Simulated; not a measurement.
# CH3I + H2: molecular dynamics

The plan is to follow the two partners and see whether they stay together, part or react. The start is relaxed first. Runs: 150 steps of 0.25 fs at constant energy, with velocities drawn for 1500 K; 150 steps of 0.5 fs under a Langevin thermostat at 400 K. SMILES of the start: [H][H].CI.

All numbers below are computed with an electronic-structure code (UKS LDA/def2-SVP).

## 1. The structure to begin with

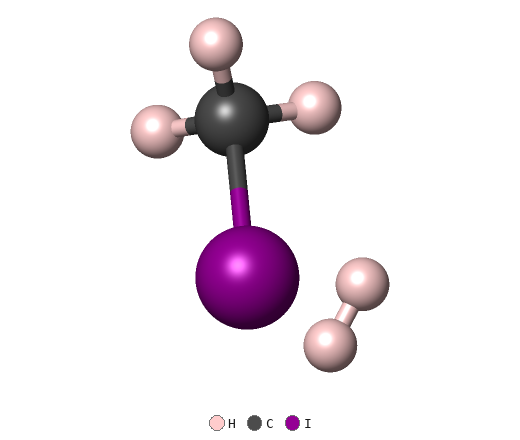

Start, viewed from a free direction; hydrogen pink, carbon dark grey, iodine purple.

Structure file:

```xyz
7

H     0.1640    0.2208   -2.4233
H    -0.4030   -0.2898   -2.5804
C     0.0773    0.2371    1.0156
I    -0.1992   -1.8829    0.8739
H    -0.8631    0.7165    0.7732
H     0.3771    0.4715    2.0294
H     0.8470    0.5269    0.3115
```

## 2. Preparing the start

Input file input.yaml:

```yaml
crystal:
  periodic: [false, false, false]
  atoms:
    - { symbol: H, position_ang: [0.164, 0.2208, -2.4233] }
    - { symbol: H, position_ang: [-0.403, -0.2898, -2.5804] }
    - { symbol: C, position_ang: [0.0773, 0.2371, 1.0156] }
    - { symbol: I, position_ang: [-0.1992, -1.8829, 0.8739] }
    - { symbol: H, position_ang: [-0.8631, 0.7165, 0.7732] }
    - { symbol: H, position_ang: [0.3771, 0.4715, 2.0294] }
    - { symbol: H, position_ang: [0.847, 0.5269, 0.3115] }
magnetization:
  spin_polarized: true
basis:
  gaussian: { orbitals: def2-SVP }
hamiltonian:
  xc: lda
relax:
  f_tol: 0.02
  max_steps: 40
```

On the command line:

```sh
dft run input.yaml --threads 1 --pin off --max-ram 2048MiB --backend cpu --events-out ev --progress --plain --runs-dir out
```

Log, cut to the lines that bear on the results:

```text
Warning: RAYON_NUM_THREADS=1 ignored (pool sized by the plan → 1); use --threads N
[...]
Functional definition: SPW92
[...]
764 factors; their error is unknown
[...]
mean field -9194.60820915 eV, -337.8956193571 hartree, gradient 5.3e-5 eV, S^2 0.000000; 0 other end points of the search recorded, 0 dependent functions left out
[...]
reference -9194.60823775 eV, -337.8956204079 hartree; 18, 18 occupied and 47, 47 virtual orbitals, 764 factors
relax step   1: F+E_penalty+E_count = -9194.60820915 eV  Δ(F+E_penalty+E_count) = +0.000e0 eV  max|allowed force component| = 7.588e-1 eV/Å  Δτ_max = 0.0000 Å  (23 SCF iters, accepted)
[...]
relax step   4: F+E_penalty+E_count = -9194.62524421 eV  Δ(F+E_penalty+E_count) = +3.162e-2 eV  max|allowed force component| = 1.290e0 eV/Å  Δτ_max = 0.1961 Å  (26 SCF iters, rejected (line search))
[...]
relax step   7: F+E_penalty+E_count = -9194.66716594 eV  Δ(F+E_penalty+E_count) = +7.230e-3 eV  max|allowed force component| = 8.938e-1 eV/Å  Δτ_max = 0.1452 Å  (25 SCF iters, rejected (line search))
[...]
relax step  10: F+E_penalty+E_count = -9194.69221789 eV  Δ(F+E_penalty+E_count) = -4.963e-3 eV  max|allowed force component| = 5.539e-2 eV/Å  Δτ_max = 0.1125 Å  (26 SCF iters, accepted)
[...]
relax step  12: F+E_penalty+E_count = -9194.69319942 eV  Δ(F+E_penalty+E_count) = -1.007e-4 eV  max|allowed force component| = 8.777e-2 eV/Å  Δτ_max = 0.0274 Å  (26 SCF iters, accepted)
[...]
relax step  13: F+E_penalty+E_count = -9194.69565596 eV  Δ(F+E_penalty+E_count) = -2.457e-3 eV  max|allowed force component| = 2.471e-2 eV/Å  Δτ_max = 0.0714 Å  (25 SCF iters, accepted)
[...]
764 factors; their error is unknown
mean field -9194.69034748 eV, -337.8986378850 hartree, gradient 9.1e-6 eV, S^2 0.000000; 0 other end points of the search recorded, 0 dependent functions left out
[...]
reference -9194.69037496 eV, -337.8986388947 hartree; 18, 18 occupied and 47, 47 virtual orbitals, 764 factors
```

## 3. The log goes on: start relaxed

Output, continued, cut to the lines that bear on the results:

```text
relax step  14: F+E_penalty+E_count = -9194.69034748 eV  Δ(F+E_penalty+E_count) = +5.308e-3 eV  max|allowed force component| = 4.646e-1 eV/Å  Δτ_max = 0.1956 Å  (26 SCF iters, rejected (line search))
[...]
relax step  16: F+E_penalty+E_count = -9194.70118635 eV  Δ(F+E_penalty+E_count) = -2.367e-3 eV  max|allowed force component| = 1.081e-1 eV/Å  Δτ_max = 0.0975 Å  (26 SCF iters, accepted)
[...]
relax step  18: F+E_penalty+E_count = -9194.70148990 eV  Δ(F+E_penalty+E_count) = -3.036e-4 eV  max|allowed force component| = 1.101e-1 eV/Å  Δτ_max = 0.0616 Å  (26 SCF iters, accepted)
[...]
relax step  20: F+E_penalty+E_count = -9194.70397974 eV  Δ(F+E_penalty+E_count) = +1.020e-4 eV  max|allowed force component| = 1.352e-1 eV/Å  Δτ_max = 0.1026 Å  (26 SCF iters, rejected (line search))
[...]
reference -9194.70528743 eV, -337.8991869178 hartree; 18, 18 occupied and 47, 47 virtual orbitals, 764 factors
Total energy: -9194.70528743 eV, -337.8991869178 hartree
Atom 0 at     0.350352     0.154043    -2.383181 Å, force     0.000990     0.003418    -0.002375 eV/Å
Atom 1 at     0.142560    -0.467244    -1.946944 Å, force     0.000328    -0.002880     0.000040 eV/Å
Atom 2 at    -0.053390     0.277752     0.905211 Å, force     0.006450     0.004707     0.001302 eV/Å
Atom 3 at    -0.490109    -1.779107     0.554827 Å, force    -0.001443    -0.001317     0.001815 eV/Å
Atom 4 at    -0.952198     0.751965     1.340443 Å, force    -0.001690    -0.000837    -0.000923 eV/Å
Atom 5 at     0.801722     0.334705     1.603579 Å, force     0.000020    -0.002752     0.001719 eV/Å
Atom 6 at     0.201162     0.727986    -0.074035 Å, force    -0.004656    -0.000339    -0.001578 eV/Å
Dipole moment:     0.055553     0.285353     0.086076 e Å
```

Wall time 29 s (1 thread of an Arm CPU, shared host); peak memory 0.11 GiB.

Relaxation path:

```csv
step,energy from step 1 (eV),largest force component (eV/Å)
1,0.0000,0.7588
2,-0.0380,0.1851
3,-0.0487,0.1317
4x,-0.0170,1.2905
5,-0.0545,0.4083
6,-0.0662,0.2307
7x,-0.0590,0.8938
8,-0.0731,0.3045
9,-0.0790,0.1171
10,-0.0840,0.0554
11,-0.0849,0.0546
12,-0.0850,0.0878
13,-0.0874,0.0247
14x,-0.0821,0.4646
15,-0.0906,0.0157
16,-0.0930,0.1081
17x,-0.0916,0.2755
18,-0.0933,0.1101
19,-0.0959,0.0062
20x,-0.0958,0.1352
21,-0.0966,0.0297
22,-0.0968,0.0591
23,-0.0970,0.0215
24,-0.0971,0.0065
```

Step 1 is the start. 5 steps were tried and not accepted (marked x).

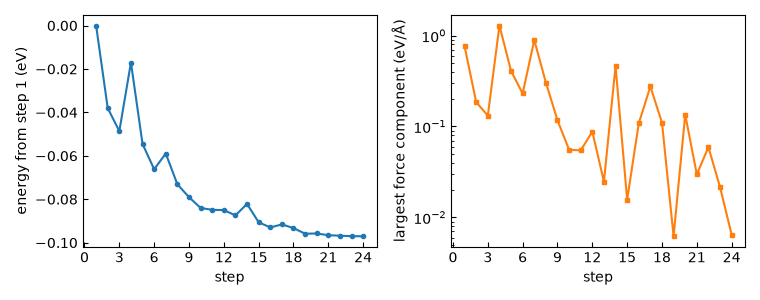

Energy and largest force along the relaxation.

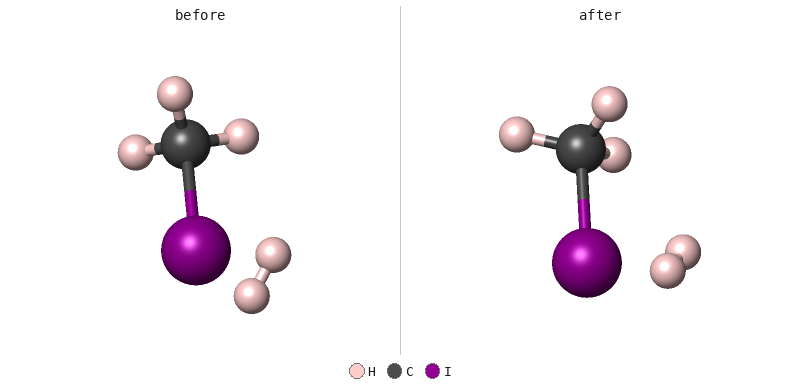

Before and after, at one scale.

After: Bond lengths: C3–I4 2.132 Å, C3–H5 1.106 Å, C3–H6 1.106 Å, C3–H7 1.107 Å. Angles: I4–C3–H5 108.2°, I4–C3–H6 108.2°, I4–C3–H7 107.1°, H5–C3–H6 111.0°, H5–C3–H7 111.1°, H6–C3–H7 111.1°.

## 4. Run 1

150 steps of 0.25 fs at constant energy, with velocities drawn for 1500 K, from the relaxed start.

Input file input.yaml:

```yaml
crystal:
  periodic: [false, false, false]
  atoms:
    - { symbol: H, position_ang: [0.350352, 0.154043, -2.383181] }
    - { symbol: H, position_ang: [0.14256, -0.467244, -1.946944] }
    - { symbol: C, position_ang: [-0.05339, 0.277752, 0.905211] }
    - { symbol: I, position_ang: [-0.490109, -1.779107, 0.554827] }
    - { symbol: H, position_ang: [-0.952198, 0.751965, 1.340443] }
    - { symbol: H, position_ang: [0.801722, 0.334705, 1.603579] }
    - { symbol: H, position_ang: [0.201162, 0.727986, -0.074035] }
magnetization:
  spin_polarized: true
basis:
  gaussian: { orbitals: def2-SVP }
hamiltonian:
  xc: lda
md:
  timestep: 0.25
  n_steps: 150
  ensemble: nve
  temperature: 1500.0
  initial_velocities: maxwell_boltzmann
  seed: 706342
```

On the command line:

```sh
dft run input.yaml --threads 1 --pin off --max-ram 2048MiB --backend cpu --events-out ev --progress --plain --runs-dir out
```

Log, cut to the lines that bear on the results:

```text
Warning: RAYON_NUM_THREADS=1 ignored (pool sized by the plan → 1); use --threads N
[...]
[... 1 set-up line as earlier in the session ...]
[...]
764 factors; their error is unknown
[...]
mean field -9194.70526160 eV, -337.8991859689 hartree, gradient 9.8e-6 eV, S^2 0.000000; 0 other end points of the search recorded, 0 dependent functions left out
[...]
reference -9194.70528886 eV, -337.8991869706 hartree; 18, 18 occupied and 47, 47 virtual orbitals, 764 factors
md step     0: t =     0.00 fs  T =  1500.0 K  F+E_penalty+E_count = -9194.70526160 eV  E_kin = 0.969450 eV  conserved = -9193.73581161 eV  (25 SCF iters)
[...]
md step    18: t =     4.50 fs  T =  1027.2 K  F+E_penalty+E_count = -9194.39942373 eV  E_kin = 0.663873 eV  conserved = -9193.73555105 eV  (27 SCF iters)
[...]
md step    36: t =     9.00 fs  T =   515.1 K  F+E_penalty+E_count = -9194.06783998 eV  E_kin = 0.332929 eV  conserved = -9193.73491124 eV  (27 SCF iters)
[...]
md step    54: t =    13.50 fs  T =   664.9 K  F+E_penalty+E_count = -9194.16463831 eV  E_kin = 0.429703 eV  conserved = -9193.73493577 eV  (27 SCF iters)
[...]
md step    72: t =    18.00 fs  T =   718.0 K  F+E_penalty+E_count = -9194.19867602 eV  E_kin = 0.464044 eV  conserved = -9193.73463249 eV  (27 SCF iters)
md step    73: t =    18.25 fs  T =   687.3 K  F+E_penalty+E_count = -9194.17869324 eV  E_kin = 0.444175 eV  conserved = -9193.73451790 eV  (27 SCF iters)
md step    74: t =    18.50 fs  T =   666.7 K  F+E_penalty+E_count = -9194.16532141 eV  E_kin = 0.430885 eV  conserved = -9193.73443649 eV  (27 SCF iters)
```

## 5. More of the same log: dynamics from the start

Output, continued, cut to the lines that bear on the results:

```text
md step    75: t =    18.75 fs  T =   658.3 K  F+E_penalty+E_count = -9194.15987364 eV  E_kin = 0.425483 eV  conserved = -9193.73439046 eV  (26 SCF iters)
[...]
md step    94: t =    23.50 fs  T =   883.3 K  F+E_penalty+E_count = -9194.30559104 eV  E_kin = 0.570897 eV  conserved = -9193.73469423 eV  (27 SCF iters)
[...]
md step   113: t =    28.25 fs  T =   439.1 K  F+E_penalty+E_count = -9194.01856811 eV  E_kin = 0.283804 eV  conserved = -9193.73476421 eV  (27 SCF iters)
[...]
md step   132: t =    33.00 fs  T =   852.6 K  F+E_penalty+E_count = -9194.28659345 eV  E_kin = 0.551059 eV  conserved = -9193.73553457 eV  (27 SCF iters)
[...]
md step   149: t =    37.25 fs  T =  1212.3 K  F+E_penalty+E_count = -9194.51887098 eV  E_kin = 0.783523 eV  conserved = -9193.73534822 eV  (26 SCF iters)
[...]
md step   150: t =    37.50 fs  T =  1239.2 K  F+E_penalty+E_count = -9194.53636165 eV  E_kin = 0.800869 eV  conserved = -9193.73549252 eV  (25 SCF iters)
Total energy: -9194.53638889 eV, -337.8929800112 hartree
Atom 0 at    -0.085242    -0.082339    -2.444552 Å, force    -0.245527    -0.358697     0.445541 eV/Å
Atom 1 at    -0.355645    -0.579065    -1.861580 Å, force     0.270272     0.428504    -0.536421 eV/Å
Atom 2 at    -0.021907     0.271895     0.944347 Å, force    -0.571346     0.119005    -1.637206 eV/Å
Atom 3 at    -0.485637    -1.775925     0.550476 Å, force     0.213176    -0.058624    -0.098151 eV/Å
Atom 4 at    -0.905599     0.831197     0.583283 Å, force    -0.237077     0.026672     0.533123 eV/Å
Atom 5 at     0.154260     0.286018     1.997643 Å, force     0.142888     0.428207     1.266424 eV/Å
Atom 6 at     0.797625     0.714867     0.346465 Å, force     0.427614    -0.585068     0.026690 eV/Å
Dipole moment:     0.051276     0.291975     0.116237 e Å
```

Wall time 2.9 min (1 thread of an Arm CPU, shared host); peak memory 0.11 GiB.

## 6. The trajectory

The trajectory, every 6 steps (energies from step 0):

| time (fs) | T (K) | potential energy change (meV/atom) | total energy change (meV/atom) | closest contact of the partners (Å) |
| --- | --- | --- | --- | --- |
| 0.0 | 1500 | 0.0 | 0.00 | 2.22 |
| 1.5 | 1239 | 24.2 | 0.16 | 2.18 |
| 3.0 | 1053 | 41.4 | 0.17 | 2.13 |
| 4.5 | 1027 | 43.7 | 0.04 | 2.09 |
| 6.0 | 633 | 80.3 | 0.17 | 2.05 |
| 7.5 | 454 | 96.8 | 0.15 | 2.04 |
| 9.0 | 515 | 91.1 | 0.13 | 2.06 |
| 10.5 | 586 | 84.5 | 0.13 | 2.10 |
| 12.0 | 650 | 78.6 | 0.11 | 2.15 |
| 13.5 | 665 | 77.2 | 0.13 | 2.19 |
| 15.0 | 772 | 67.4 | 0.14 | 2.22 |
| 16.5 | 923 | 53.3 | 0.04 | 2.25 |
| 18.0 | 718 | 72.4 | 0.17 | 2.31 |
| 19.5 | 714 | 72.8 | 0.19 | 2.39 |
| 21.0 | 1031 | 43.4 | 0.06 | 2.49 |
| 22.5 | 1030 | 43.5 | 0.08 | 2.60 |
| 24.0 | 845 | 60.6 | 0.14 | 2.70 |
| 25.5 | 735 | 70.8 | 0.11 | 2.66 |
| 27.0 | 547 | 88.1 | 0.14 | 2.63 |
| 28.5 | 429 | 99.1 | 0.15 | 2.64 |
| 30.0 | 391 | 102.5 | 0.12 | 2.68 |
| 31.5 | 453 | 96.9 | 0.21 | 2.71 |
| 33.0 | 853 | 59.8 | 0.04 | 2.69 |
| 34.5 | 939 | 52.0 | 0.13 | 2.66 |
| 36.0 | 1004 | 45.9 | 0.17 | 2.66 |
| 37.5 | 1239 | 24.1 | 0.05 | 2.70 |

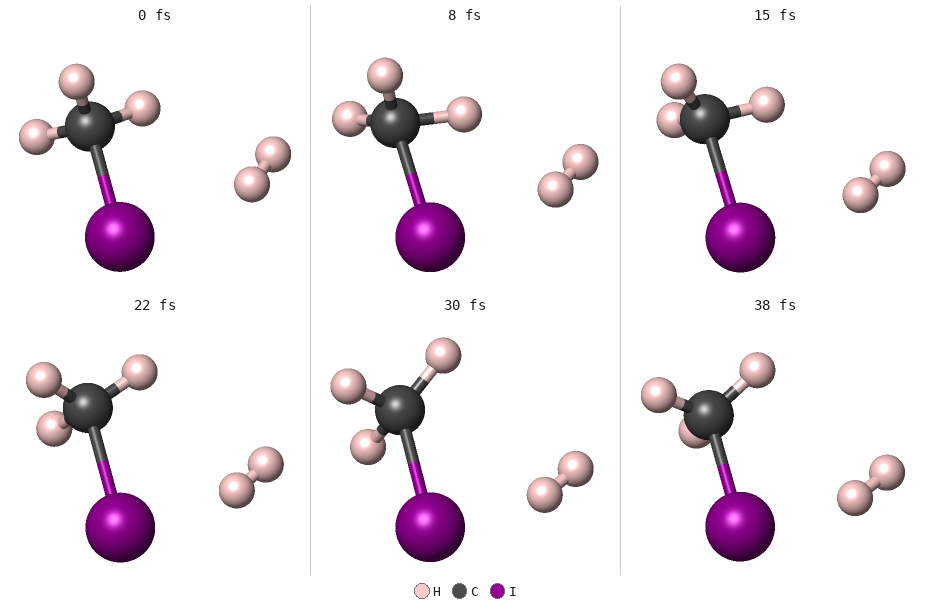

The system at six times, viewed from a chosen angle. Sticks join atoms within a bonding distance in each frame.

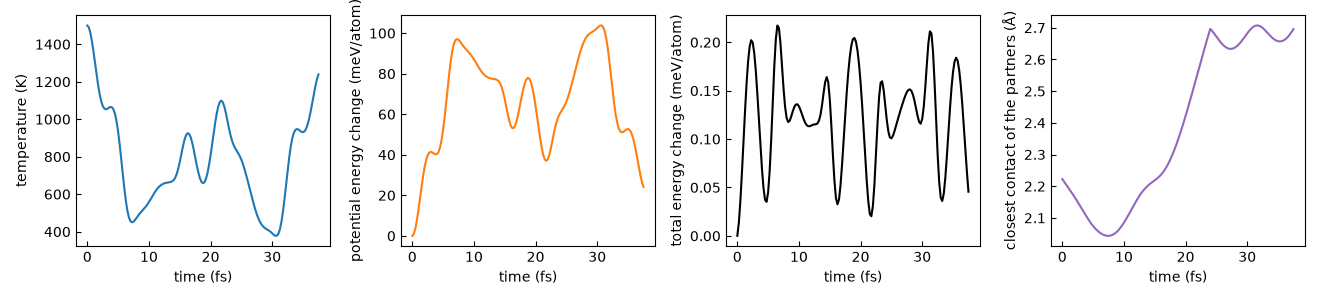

Traces against time; each panel has its own scale.

## 7. Snapshots as a file

Positions (Å) and forces (eV/Å):

```xyz
7
time_fs=4.8 T=988 dE=0.3314
H     0.297    0.095   -2.369    0.101    0.238   -0.173
H     0.055   -0.483   -1.907   -0.082   -0.238    0.154
C    -0.070    0.337    0.949    1.260   -0.947   -1.385
I    -0.489   -1.785    0.551   -0.269    0.531    0.655
H    -0.886    1.017    1.261   -0.198   -0.362   -0.253
H     0.825    0.407    1.582   -0.075   -0.203    0.697
H     0.385    0.442   -0.073   -0.737    0.981    0.305
7
time_fs=9.5 T=534 dE=0.6251
H     0.261    0.060   -2.379   -0.531   -0.979    0.920
H    -0.046   -0.522   -1.847    0.557    0.985   -0.955
C    -0.065    0.380    0.972    1.104   -0.277   -1.010
I    -0.489   -1.789    0.548   -0.381    0.875    0.835
H    -0.872    1.194    1.151    0.689   -1.578   -0.309
H     0.814    0.439    1.679   -0.878   -0.211    0.013
H     0.435    0.372   -0.043   -0.560    1.185    0.506
7
time_fs=14.0 T=675 dE=0.5344
H     0.192   -0.026   -2.330    0.756    1.295   -1.263
H    -0.101   -0.505   -1.856   -0.719   -1.234    1.182
C    -0.042    0.410    0.979    0.877   -2.669   -0.521
I    -0.490   -1.792    0.547   -0.203    1.351    0.720
H    -0.805    1.134    1.001   -2.133    0.795    0.546
H     0.668    0.431    1.802    0.280   -0.025    0.488
H     0.414    0.524    0.023    1.143    0.488   -1.153
7
time_fs=18.8 T=658 dE=0.5454
H     0.169   -0.027   -2.366   -0.814   -1.095    1.188
H    -0.201   -0.565   -1.794    0.857    1.160   -1.265
C    -0.007    0.409    0.973   -0.974    0.571   -1.651
I    -0.491   -1.793    0.547    0.177    1.593    0.439
H    -0.987    1.080    0.939    1.418   -1.549    0.450
H     0.526    0.417    1.978   -0.295    0.117   -1.086
H     0.547    0.764   -0.013   -0.369   -0.797    1.925
7
time_fs=23.5 T=883 dE=0.3997
H     0.082   -0.102   -2.320    1.040    1.536   -1.723
H    -0.229   -0.536   -1.834   -1.002   -1.440    1.575
C     0.012    0.408    0.943   -0.900   -2.309    1.164
I    -0.491   -1.791    0.547    0.582    1.383    0.247
H    -0.988    0.790    0.961   -1.094    0.715   -0.303
H     0.356    0.421    1.984    0.478   -0.098    0.169
H     0.660    0.881    0.240    0.896    0.213   -1.129
7
time_fs=28.0 T=453 dE=0.6776
H     0.056   -0.076   -2.382   -0.752   -0.967    1.122
H    -0.304   -0.586   -1.792    0.786    1.048   -1.259
C     0.016    0.380    0.924   -0.763   -0.663    0.738
I    -0.491   -1.787    0.548    0.846    0.790    0.059
H    -1.089    0.595    0.930    0.955    1.044   -0.669
H     0.267    0.407    1.999    0.271   -0.248    0.174
H     0.844    0.966    0.379   -1.342   -1.004   -0.166
7
time_fs=32.8 T=794 dE=0.4565
H    -0.030   -0.110   -2.379    0.403    0.726   -0.842
H    -0.318   -0.561   -1.847   -0.375   -0.639    0.707
C     0.007    0.334    0.921   -1.270   -0.868    1.852
I    -0.489   -1.782    0.549    0.762    0.291   -0.031
H    -1.068    0.612    0.777    0.871    0.926   -0.133
H     0.226    0.348    2.033   -0.241   -0.033   -0.704
H     0.834    0.890    0.446   -0.151   -0.404   -0.849
7
time_fs=37.5 T=1239 dE=0.1689
H    -0.085   -0.082   -2.445   -0.245   -0.359    0.446
H    -0.356   -0.579   -1.862    0.270    0.428   -0.536
C    -0.022    0.272    0.944   -0.571    0.119   -1.637
I    -0.486   -1.776    0.550    0.213   -0.059   -0.098
H    -0.906    0.831    0.583   -0.237    0.027    0.533
H     0.154    0.286    1.998    0.143    0.428    1.266
H     0.798    0.715    0.346    0.428   -0.585    0.027
```

On run 1: The temperature starts at 1500 K and averages 769 K in the second half, where it ranges from 378 to 1239 K. About half is expected from a start at a minimum: kinetic energy passes into potential energy until both shares match. The total energy strays from its start by at most 0.22 meV/atom, 0.3 % of the mean kinetic energy, which is good for a step of 0.25 fs. The bonds all hold. The partners' closest contact goes from 2.22 to 2.70 Å: they stay in touch over this short run.

## 8. Run 2

150 steps of 0.5 fs under a Langevin thermostat at 400 K, from the relaxed start.

input.yaml, as its differences from that of step 4:

```diff
@@ -17,7 +17,8 @@
 md:
-  timestep: 0.25
+  timestep: 0.5
   n_steps: 150
-  ensemble: nve
-  temperature: 1500.0
+  ensemble: nvt_langevin
+  temperature: 400.0
   initial_velocities: maxwell_boltzmann
-  seed: 706342
+  seed: 951180
+  friction: 0.001
```

On the command line:

```sh
dft run input.yaml --threads 1 --pin off --max-ram 2048MiB --backend cpu --events-out ev --progress --plain --runs-dir out
```

Log, cut to the lines that bear on the results:

```text
Warning: RAYON_NUM_THREADS=1 ignored (pool sized by the plan → 1); use --threads N
[...]
[... 1 set-up line as earlier in the session ...]
[...]
764 factors; their error is unknown
[...]
mean field -9194.70526160 eV, -337.8991859689 hartree, gradient 9.8e-6 eV, S^2 0.000000; 0 other end points of the search recorded, 0 dependent functions left out
[...]
reference -9194.70528886 eV, -337.8991869706 hartree; 18, 18 occupied and 47, 47 virtual orbitals, 764 factors
md step     0: t =     0.00 fs  T =   342.9 K  F+E_penalty+E_count = -9194.70526160 eV  E_kin = 0.310224 eV  (25 SCF iters)
[...]
md step    18: t =     9.00 fs  T =   286.3 K  F+E_penalty+E_count = -9194.61677858 eV  E_kin = 0.259049 eV  (26 SCF iters)
[...]
md step    36: t =    18.00 fs  T =   233.5 K  F+E_penalty+E_count = -9194.55939806 eV  E_kin = 0.211304 eV  (27 SCF iters)
[...]
md step    54: t =    27.00 fs  T =   260.3 K  F+E_penalty+E_count = -9194.58042567 eV  E_kin = 0.235486 eV  (27 SCF iters)
[...]
md step    72: t =    36.00 fs  T =   238.3 K  F+E_penalty+E_count = -9194.56742570 eV  E_kin = 0.215661 eV  (27 SCF iters)
md step    73: t =    36.50 fs  T =   251.5 K  F+E_penalty+E_count = -9194.57946581 eV  E_kin = 0.227536 eV  (27 SCF iters)
md step    74: t =    37.00 fs  T =   252.9 K  F+E_penalty+E_count = -9194.58519556 eV  E_kin = 0.228862 eV  (27 SCF iters)
```

## 9. More of the same log: dynamics from the start

Output, continued, cut to the lines that bear on the results:

```text
md step    75: t =    37.50 fs  T =   254.6 K  F+E_penalty+E_count = -9194.58292833 eV  E_kin = 0.230345 eV  (27 SCF iters)
[...]
md step    94: t =    47.00 fs  T =   254.5 K  F+E_penalty+E_count = -9194.57523457 eV  E_kin = 0.230240 eV  (26 SCF iters)
[...]
md step   113: t =    56.50 fs  T =   228.8 K  F+E_penalty+E_count = -9194.57886821 eV  E_kin = 0.207018 eV  (27 SCF iters)
[...]
md step   132: t =    66.00 fs  T =   188.3 K  F+E_penalty+E_count = -9194.54603607 eV  E_kin = 0.170388 eV  (27 SCF iters)
[...]
md step   149: t =    74.50 fs  T =   251.7 K  F+E_penalty+E_count = -9194.59471180 eV  E_kin = 0.227766 eV  (27 SCF iters)
[...]
md step   150: t =    75.00 fs  T =   248.1 K  F+E_penalty+E_count = -9194.59009357 eV  E_kin = 0.224488 eV  (26 SCF iters)
Total energy: -9194.59012381 eV, -337.8949547331 hartree
Atom 0 at    -1.161966    -1.153435    -3.109213 Å, force    -0.107803     0.695673    -0.297081 eV/Å
Atom 1 at    -1.283221    -0.440694    -3.470840 Å, force     0.113745    -0.692766     0.332258 eV/Å
Atom 2 at    -0.435636     0.256974     1.015239 Å, force     0.303602     0.607426     1.059240 eV/Å
Atom 3 at    -0.426302    -1.810451     0.575529 Å, force    -0.029977    -0.090306    -0.101970 eV/Å
Atom 4 at    -1.186268     0.798730     0.417313 Å, force    -0.050834    -0.078813    -0.268733 eV/Å
Atom 5 at    -0.689198     0.401166     2.103390 Å, force     0.055160    -0.238699    -0.536035 eV/Å
Atom 6 at     0.585874     0.683956     0.870202 Å, force    -0.283894    -0.202514    -0.187679 eV/Å
Dipole moment:     0.004350     0.306269     0.094066 e Å
```

Wall time 2.8 min (1 thread of an Arm CPU, shared host); peak memory 0.11 GiB.

(Part 1 of 2 ends here.)
